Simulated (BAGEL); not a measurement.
# C2H5P (1-phosphapropene), step by step

We compute the vertical excitations (CIS/ANO-RCC-MB), then the vertical excitations (CIS/ANO-RCC-VDZ), then the vertical excitations (CIS/ANO-RCC-VDZP), then the excited states (CIS/ANO-RCC-VTZP) of C2H5P (1-phosphapropene). 

The calculation is run with BAGEL 1.2.2.

5 further runs of the same task are left out: 5 set aside as unsound or not needed.

**1. The structure to begin with**

C2H5P: 8 atoms, total charge 0, spin state singlet. SMILES: `[H]/P=C/C`. The coordinates come from a GFN2-xTB relaxation.

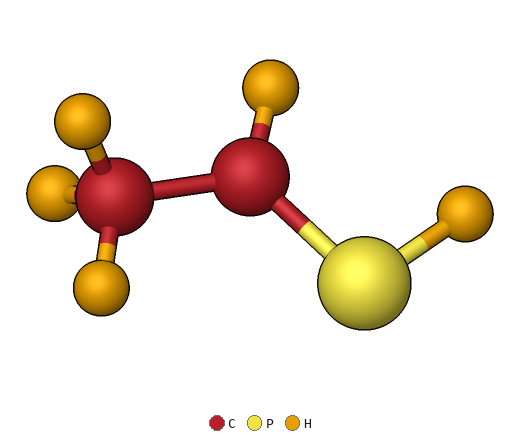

Viewed from a chosen angle; carbon red, phosphorus yellow, hydrogen amber.

**2. The vertical excitations at CIS/ANO-RCC-MB (DKH2, density fitting with tzvpp-jkfit, property excitation energy) (run 1)**

calc.json reads:

```json
{ "bagel" : [

{
  "title" : "molecule",
  "basis" : "ano-rcc-mb.json",
  "df_basis" : "tzvpp-jkfit",
  "angstrom" : true,
  "dkh" : true,
  "geometry" : [
    { "atom" : "C", "xyz" : [      -0.288830,       0.990390,      -0.215910 ] },
    { "atom" : "C", "xyz" : [       0.098600,      -0.443050,      -0.114550 ] },
    { "atom" : "P", "xyz" : [       0.503170,      -1.178460,       1.333820 ] },
    { "atom" : "H", "xyz" : [      -1.291840,       1.082420,      -0.636080 ] },
    { "atom" : "H", "xyz" : [       0.391570,       1.519930,      -0.884960 ] },
    { "atom" : "H", "xyz" : [      -0.270510,       1.474030,       0.758510 ] },
    { "atom" : "H", "xyz" : [       0.101940,      -0.989910,      -1.048870 ] },
    { "atom" : "H", "xyz" : [       0.755910,      -2.455350,       0.808030 ] }
  ]
},

{
  "title" : "hf"
},

{
  "title" : "cis",
  "nstate" : 2
}

]}
```

The basis set ANO-RCC-MB is read from a file made from the Basis Set Exchange's data (not shown).

The run is started by

```
BAGEL_NUM_THREADS=1 BAGEL calc.json > calc.out
```

The program printed:

```text
* using 1 threads per process

  ===============================================================
  ===============================================================

  *** Geometry ***

  { "atom" : "C", "xyz" : [     -0.545810,      1.871566,     -0.408011 ] },
  { "atom" : "C", "xyz" : [      0.186327,     -0.837243,     -0.216468 ] },
  { "atom" : "P", "xyz" : [      0.950853,     -2.226967,      2.520555 ] },
  { "atom" : "H", "xyz" : [     -2.441224,      2.045477,     -1.202017 ] },
  { "atom" : "H", "xyz" : [      0.739960,      2.872251,     -1.672332 ] },
  { "atom" : "H", "xyz" : [     -0.511190,      2.785513,      1.433376 ] },
  { "atom" : "H", "xyz" : [      0.192639,     -1.870659,     -1.982077 ] },
  { "atom" : "H", "xyz" : [      1.428463,     -4.639939,      1.526955 ] },

  Number of auxiliary basis functions:      368

  Since a DF basis is specified, we compute 2- and 3-index integrals:
    o Being stored without compression. Storage requirement is 0.002 GB

  Number of basis functions:       24
  Number of electrons      :       32

    * METHOD: MOLECULE                             0.11

  *** RHF ***

  === Nuclear Repulsion ===
    96.5536001368

      * DIIS with orbital gradients will be used.

  === RHF iteration (ano-rcc-mb.json) ===
      0       -419.99155724          0.01104081           0.01
      1       -420.01552006          0.00692898           0.01
      2       -420.02419464          0.00092482           0.01
      3       -420.02449082          0.00012161           0.01
      4       -420.02449610          0.00003526           0.01
      5       -420.02449682          0.00001646           0.01
      6       -420.02449705          0.00000426           0.01
      7       -420.02449706          0.00000108           0.01
      8       -420.02449706          0.00000053           0.01
      9       -420.02449706          0.00000007           0.01
     10       -420.02449706          0.00000001           0.01
     11       -420.02449706          0.00000000           0.01
    * SCF iteration converged.

    * Permanent dipole moment:
           (    0.135790,    -0.128815,     0.690490) a.u.

    * METHOD: HF                                   0.22

  === CIS iteration ===

        0     0     0.21254829     0.00398794      0.00
        0     1     0.32395277     0.01767128      0.00

        1     0     0.20621685     0.00186816      0.00
        1     1     0.26375702     0.00309286      0.00

        2     0     0.20455095     0.00121483      0.00
        2     1     0.26105476     0.00078371      0.00

        3     0     0.20438255     0.00046765      0.00
        3     1     0.26095720     0.00025492      0.00

        4     0     0.20435704     0.00024779      0.00
        4     1     0.26095301     0.00004887      0.00

        5     0     0.20435402     0.00003144      0.00
        5     1     0.26095279     0.00001025      0.00

        6     0     0.20435393     0.00000856      0.00
        6     1     0.26095278     0.00000233      0.00

        7     0     0.20435393     0.00000298      0.00
        7     1     0.26095278     0.00000042      0.00

        8     0     0.20435393     0.00000129      0.00
        8 *   1     0.26095278     0.00000042      0.00

        9     0     0.20435393     0.00000023      0.00
        9 *   1     0.26095278     0.00000041      0.00

    * CIS converged

    * Permanent dipole moment: Transition 0 -> 0
           (    0.326230,     0.084461,    -0.048367) a.u.

    * Permanent dipole moment: Transition 0 -> 1
           (    0.311942,    -0.648730,     0.972667) a.u.

    * METHOD: CIS                                  0.03

  ===============================================================
```

Run time: 0.52 s. Hardware: 1 thread of Arm Neoverse V2, shared host; peak memory 0.15 GiB.

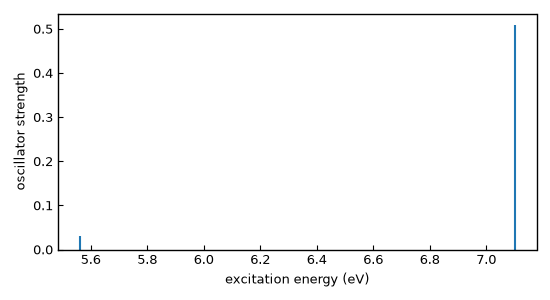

Vertical excitations as sticks.

The roots found:

| excited state | energy (eV) | strength |
| --- | --- | --- |
| 1 | 5.561 | 0.0316 |
| 2 | 7.101 | 0.5095 |

**3. The excited states at CIS/ANO-RCC-VDZ (DKH2, density fitting with tzvpp-jkfit, property excitation energy) (run 2)**

job.json reads:

```json
{ "bagel" : [

{
  "title" : "molecule",
  "basis" : "ano-rcc-vdz.json",
  "df_basis" : "tzvpp-jkfit",
  "angstrom" : "true",
  "dkh" : "true",
  "geometry" : [
    { "atom" : "C", "xyz" : [      -0.288830,       0.990390,      -0.215910 ] },
    { "atom" : "C", "xyz" : [       0.098600,      -0.443050,      -0.114550 ] },
    { "atom" : "P", "xyz" : [       0.503170,      -1.178460,       1.333820 ] },
    { "atom" : "H", "xyz" : [      -1.291840,       1.082420,      -0.636080 ] },
    { "atom" : "H", "xyz" : [       0.391570,       1.519930,      -0.884960 ] },
    { "atom" : "H", "xyz" : [      -0.270510,       1.474030,       0.758510 ] },
    { "atom" : "H", "xyz" : [       0.101940,      -0.989910,      -1.048870 ] },
    { "atom" : "H", "xyz" : [       0.755910,      -2.455350,       0.808030 ] }
  ]
},

{
  "title" : "hf"
},

{
  "title" : "cis",
  "nstate" : 2
}

]}
```

The basis set ANO-RCC-VDZ is read from a file made from the Basis Set Exchange's data (not shown).

The run is started by

```
BAGEL_NUM_THREADS=1 BAGEL job.json > job.out
```

The program printed:

```text
* using 1 threads per process

  ===============================================================
  ===============================================================

  *** Geometry ***

  { "atom" : "C", "xyz" : [     -0.545810,      1.871566,     -0.408011 ] },
  { "atom" : "C", "xyz" : [      0.186327,     -0.837243,     -0.216468 ] },
  { "atom" : "P", "xyz" : [      0.950853,     -2.226967,      2.520555 ] },
  { "atom" : "H", "xyz" : [     -2.441224,      2.045477,     -1.202017 ] },
  { "atom" : "H", "xyz" : [      0.739960,      2.872251,     -1.672332 ] },
  { "atom" : "H", "xyz" : [     -0.511190,      2.785513,      1.433376 ] },
  { "atom" : "H", "xyz" : [      0.192639,     -1.870659,     -1.982077 ] },
  { "atom" : "H", "xyz" : [      1.428463,     -4.639939,      1.526955 ] },

  Number of auxiliary basis functions:      368

  Since a DF basis is specified, we compute 2- and 3-index integrals:
    o Being stored without compression. Storage requirement is 0.005 GB

  Number of basis functions:       41
  Number of electrons      :       32

    * METHOD: MOLECULE                             0.12

  *** RHF ***

  === Nuclear Repulsion ===
    96.5536001368

      * DIIS with orbital gradients will be used.

  === RHF iteration (ano-rcc-vdz.json) ===
      0       -420.00697571          0.02648840           0.01
      1       -420.10065916          0.01569380           0.01
      2       -420.13779530          0.00253792           0.01
      3       -420.13944233          0.00111226           0.01
      4       -420.13969649          0.00021991           0.01
      5       -420.13973026          0.00008108           0.01
      6       -420.13973511          0.00003611           0.01
      7       -420.13973602          0.00000834           0.01
      8       -420.13973608          0.00000327           0.01
      9       -420.13973609          0.00000080           0.01
     10       -420.13973609          0.00000020           0.01
     11       -420.13973609          0.00000006           0.01
     12       -420.13973609          0.00000002           0.01
     13       -420.13973609          0.00000001           0.01
    * SCF iteration converged.

    * Permanent dipole moment:
           (    0.146259,    -0.154900,     0.714128) a.u.

    * METHOD: HF                                   0.30

  === CIS iteration ===

        0     0     0.26138880     0.00266993      0.00
        0     1     0.27704131     0.00973074      0.00

        1     0     0.22945042     0.00212370      0.00
        1     1     0.24623622     0.00154017      0.00

        2     0     0.22575070     0.00070521      0.00
        2     1     0.24256163     0.00067317      0.00

        3     0     0.22540561     0.00023355      0.00
        3     1     0.24213307     0.00025130      0.00

        4     0     0.22537020     0.00007982      0.00
        4     1     0.23964998     0.00409546      0.00

        5     0     0.20628839     0.00216476      0.00
        5     1     0.22536624     0.00003456      0.00

        6     0     0.20183847     0.00119838      0.00
        6     1     0.22536582     0.00001601      0.00

        7     0     0.20085079     0.00060955      0.00
        7     1     0.22536576     0.00000514      0.00

        8     0     0.20068213     0.00030536      0.00
        8     1     0.22536575     0.00000105      0.00

        9     0     0.20065546     0.00014991      0.00
        9     1     0.22536575     0.00000043      0.00

       10     0     0.20065197     0.00002955      0.00
       10 *   1     0.22536575     0.00000025      0.00

       11     0     0.20065179     0.00000687      0.00
       11 *   1     0.22536575     0.00000023      0.00

       12     0     0.20065178     0.00000234      0.00
       12 *   1     0.22536575     0.00000023      0.00

       13     0     0.20065177     0.00000059      0.00
       13 *   1     0.22536575     0.00000023      0.00

    * CIS converged

    * Permanent dipole moment: Transition 0 -> 0
           (   -0.342426,    -0.088725,     0.051057) a.u.

    * Permanent dipole moment: Transition 0 -> 1
           (    0.315462,    -0.624762,     1.040110) a.u.

    * METHOD: CIS                                  0.07

  ===============================================================
```

Run time: 0.64 s. Hardware: 1 thread of Arm Neoverse V2, shared host; peak memory 0.15 GiB.

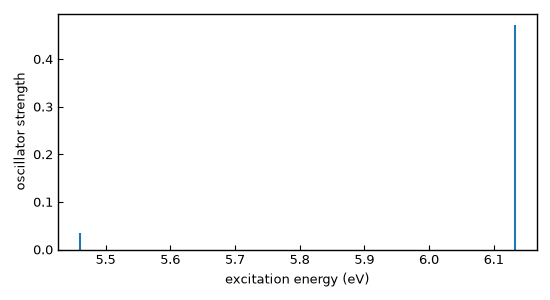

Vertical excitations as sticks.

The roots found:

| excited state | energy (eV) | strength |
| --- | --- | --- |
| 1 | 5.460 | 0.0342 |
| 2 | 6.133 | 0.4723 |

Run 3 isn't shown in full; the table further down has it.

**4. The vertical excitations at CIS/ANO-RCC-VTZP (DKH2, density fitting with tzvpp-jkfit, property excitation energy) (run 4)**

input.json reads:

```json
{ "bagel": [

{
  "title": "molecule",
  "basis": "ano-rcc-vtzp.json",
  "df_basis": "tzvpp-jkfit",
  "angstrom": true,
  "dkh": true,
  "geometry": [
    { "atom": "C", "xyz": [      -0.288830,       0.990390,      -0.215910 ] },
    { "atom": "C", "xyz": [       0.098600,      -0.443050,      -0.114550 ] },
    { "atom": "P", "xyz": [       0.503170,      -1.178460,       1.333820 ] },
    { "atom": "H", "xyz": [      -1.291840,       1.082420,      -0.636080 ] },
    { "atom": "H", "xyz": [       0.391570,       1.519930,      -0.884960 ] },
    { "atom": "H", "xyz": [      -0.270510,       1.474030,       0.758510 ] },
    { "atom": "H", "xyz": [       0.101940,      -0.989910,      -1.048870 ] },
    { "atom": "H", "xyz": [       0.755910,      -2.455350,       0.808030 ] }
  ]
},

{
  "title": "hf",
  "charge": 0
},

{
  "title": "cis",
  "nstate": 2
}

]}
```

The basis set ANO-RCC-VTZP is read from a file made from the Basis Set Exchange's data (not shown).

The run is started by

```
BAGEL_NUM_THREADS=1 BAGEL input.json > input.out
```

The program printed:

```text
* using 1 threads per process

  ===============================================================
  ===============================================================

  *** Geometry ***

  { "atom" : "C", "xyz" : [     -0.545810,      1.871566,     -0.408011 ] },
  { "atom" : "C", "xyz" : [      0.186327,     -0.837243,     -0.216468 ] },
  { "atom" : "P", "xyz" : [      0.950853,     -2.226967,      2.520555 ] },
  { "atom" : "H", "xyz" : [     -2.441224,      2.045477,     -1.202017 ] },
  { "atom" : "H", "xyz" : [      0.739960,      2.872251,     -1.672332 ] },
  { "atom" : "H", "xyz" : [     -0.511190,      2.785513,      1.433376 ] },
  { "atom" : "H", "xyz" : [      0.192639,     -1.870659,     -1.982077 ] },
  { "atom" : "H", "xyz" : [      1.428463,     -4.639939,      1.526955 ] },

  Number of auxiliary basis functions:      368

  Since a DF basis is specified, we compute 2- and 3-index integrals:
    o Being stored without compression. Storage requirement is 0.079 GB

  Number of basis functions:      164
  Number of electrons      :       32

    * METHOD: MOLECULE                             0.51

  *** RHF ***

  === Nuclear Repulsion ===
    96.5536001368

      * DIIS with orbital gradients will be used.

  === RHF iteration (ano-rcc-vtzp.json) ===
      0       -420.04091415          0.01567346           0.06
      1       -420.17481517          0.00939885           0.06
      2       -420.23987376          0.00165149           0.06
      3       -420.24311523          0.00060104           0.06
      4       -420.24350640          0.00010640           0.06
      5       -420.24353153          0.00003936           0.06
      6       -420.24353542          0.00001842           0.06
      7       -420.24353639          0.00000762           0.06
      8       -420.24353662          0.00000217           0.06
      9       -420.24353664          0.00000101           0.06
     10       -420.24353664          0.00000027           0.06
     11       -420.24353664          0.00000012           0.06
     12       -420.24353664          0.00000002           0.06
     13       -420.24353664          0.00000001           0.06
     14       -420.24353664          0.00000000           0.06
    * SCF iteration converged.

    * Permanent dipole moment:
           (    0.134392,    -0.183073,     0.585268) a.u.

    * METHOD: HF                                   1.97

  === CIS iteration ===

        0     0     0.24762772     0.00098475      0.03
        0     1     0.28062820     0.00075330      0.00

        1     0     0.23422978     0.00064603      0.03
        1     1     0.27357856     0.00032976      0.00

        2     0     0.22949041     0.00063157      0.03
        2     1     0.27245745     0.00035192      0.00

        3     0     0.22726459     0.00033216      0.03
        3     1     0.26938451     0.00069154      0.00

        4     0     0.22648825     0.00042259      0.03
        4     1     0.26358403     0.00164533      0.00

        5     0     0.20818132     0.00160922      0.03
        5     1     0.22840991     0.00048011      0.00

        6     0     0.20252153     0.00037521      0.03
        6     1     0.22800924     0.00009236      0.00

        7     0     0.20218097     0.00014306      0.03
        7     1     0.22798681     0.00003561      0.00

        8     0     0.20211984     0.00006931      0.03
        8     1     0.22798022     0.00003642      0.00

        9     0     0.20211032     0.00002072      0.03
        9     1     0.21683751     0.00135481      0.00

       10     0     0.20210954     0.00000706      0.03
       10     1     0.21038081     0.00056082      0.00

       11     0     0.20210947     0.00000239      0.03
       11     1     0.20966484     0.00016780      0.00

       12     0     0.20210946     0.00000091      0.03
       12     1     0.20961690     0.00004362      0.00

       13 *   0     0.20210946     0.00000095      0.02
       13     1     0.20961400     0.00001144      0.00

       14 *   0     0.20210946     0.00000083      0.02
       14     1     0.20961382     0.00000276      0.00

       15 *   0     0.20210946     0.00000085      0.02
       15     1     0.20961381     0.00000080      0.00

    * CIS converged

    * Permanent dipole moment: Transition 0 -> 0
           (    0.232742,     0.061114,    -0.035850) a.u.

    * Permanent dipole moment: Transition 0 -> 1
           (    0.298888,    -0.609321,     0.953258) a.u.

    * METHOD: CIS                                  0.64

  ===============================================================
```

Wall time 3.3 s (1 thread of Arm Neoverse V2, shared host); peak memory 0.2 GiB.

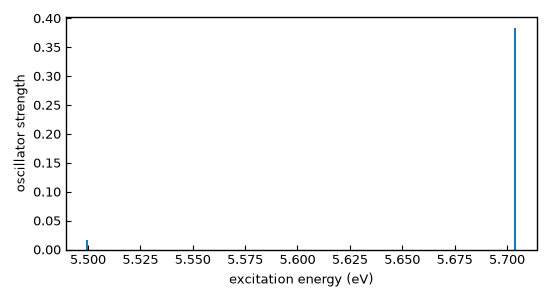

Vertical excitations as sticks.

The roots found:

| excited state | energy (eV) | strength |
| --- | --- | --- |
| 1 | 5.500 | 0.0159 |
| 2 | 5.704 | 0.3827 |

**5. All runs side by side**

| run | level | energy (Eh) | lowest excitation energy (eV) | wall time |
| --- | --- | --- | --- | --- |
| 1 | CIS/ANO-RCC-MB (DKH2, density fitting with tzvpp-jkfit, property excitation energy) | -420.024497 | 5.56 | 0.52 s |
| 2 | CIS/ANO-RCC-VDZ (DKH2, density fitting with tzvpp-jkfit, property excitation energy) | -420.139736 | 5.46 | 0.64 s |
| 3 | CIS/ANO-RCC-VDZP (DKH2, density fitting with tzvpp-jkfit, property excitation energy) | -420.232950 | 5.60 | 1.2 s |
| 4 | CIS/ANO-RCC-VTZP (DKH2, density fitting with tzvpp-jkfit, property excitation energy) | -420.243537 | 5.50 | 3.3 s |

Convergence of the lowest excitation energy of singlet C2H5P with the basis set, against the last point:

| basis set | from the last (eV) | wall time |
| --- | --- | --- |
| ANO-RCC-MB | +0.0611 | 0.52 s |
| ANO-RCC-VDZ | -0.0397 | 0.64 s |
| ANO-RCC-VDZP | +0.1021 | 1.2 s |
| ANO-RCC-VTZP | +0.0000 | 3.3 s |

**6. What came out**

| quantity | value |
| --- | --- |
| run 4, CIS/ANO-RCC-VTZP: ground-state or mean-field energy | -420.24354 Eh |
| run 4, CIS/ANO-RCC-VTZP: lowest excitation energy | 5.50 eV |

What this shows: In run 1 the basis is minimal, so the values are rough. All runs together took 5.7 s, the longest 3.3 s.
